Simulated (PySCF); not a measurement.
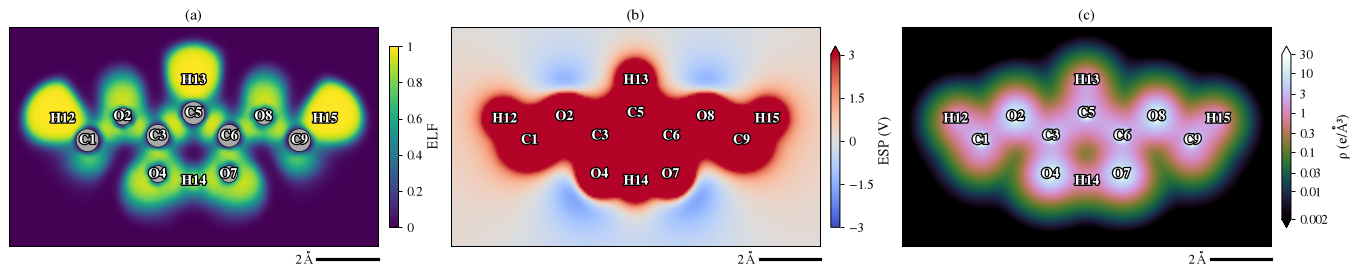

The picture shows: C$_{5}$H$_{8}$O$_{4}$. (a) electron localisation function; (b) molecular electrostatic potential; (c) electron density on the plane of atoms O2, C1 and H12. Grey discs cover the atomic cores in the ELF map.

Geometry: PBE0-D3(BJ)/def2-SVP.

Method: PBE0/pcSseg-1, SCF density, in a benzene solvent model, non-relativistic in PySCF 2.14.0.

```xyz
17

C     3.2797   -1.2597   -0.1456
O     2.4599   -0.1052   -0.1706
C     1.1545   -0.2872   -0.0615
O     0.7023   -1.4695    0.0593
C     0.3182    0.8380   -0.0838
C    -1.0509    0.5604    0.0363
O    -1.4976   -0.6241    0.1562
O    -1.9033    1.5715    0.0238
C    -3.2796    1.2597    0.1437
H     3.1649   -1.8064    0.8019
H     3.0311   -1.9399   -0.9734
H     4.3100   -0.9007   -0.2502
H     0.7019    1.8483   -0.1870
H    -0.4800   -1.2637    0.1299
H    -3.8094    2.2191    0.1243
H    -3.4858    0.7331    1.0870
H    -3.6159    0.6263   -0.6903
```

Question: Read the bonding off the picture.

Answer: The section cuts through C, O and H sites.
C–O (1.27 Å): the density is about 2.9 e/Å³ at the midpoint; the ELF peaks at about 0.85 between the atoms, as expected for a polar covalent bond.
C–C (1.40 Å): ρ at the midpoint is about 2.1 e/Å³; the ELF peaks at about 0.95 between the atoms: localised, covalent bonding.
C–H (1.09 Å): ρ at the midpoint is about 2 e/Å³; the ELF climbs to about 1 towards the hydrogen, as it does in any bond to H: an ordinary covalent bond to hydrogen.
C–O (1.32 Å): the density is about 2.5 e/Å³ at the midpoint; the ELF peaks at about 0.90 between the atoms: a polar covalent bond.
C–O (1.42 Å): ρ is about 2 e/Å³ halfway, with its minimum of 1.7 e/Å³ about 0.5 Å from C; the ELF peaks at about 0.90 between the atoms: a polar covalent bond.
The ELF also peaks beside O4, O7, O2 and O8, away from the bonds: lone-pair regions.
Outside the dense part of the molecule the potential is most negative (−1.6 V) near O4 and O7.

Run time: the PBE0/pcSseg-1 NMR shielding run behind this (17 atoms in its input) took 34 s of wall time on one thread of Intel Xeon Platinum 8375C, with a peak memory of 0.96 GiB. The host was shared, so the time is rough.
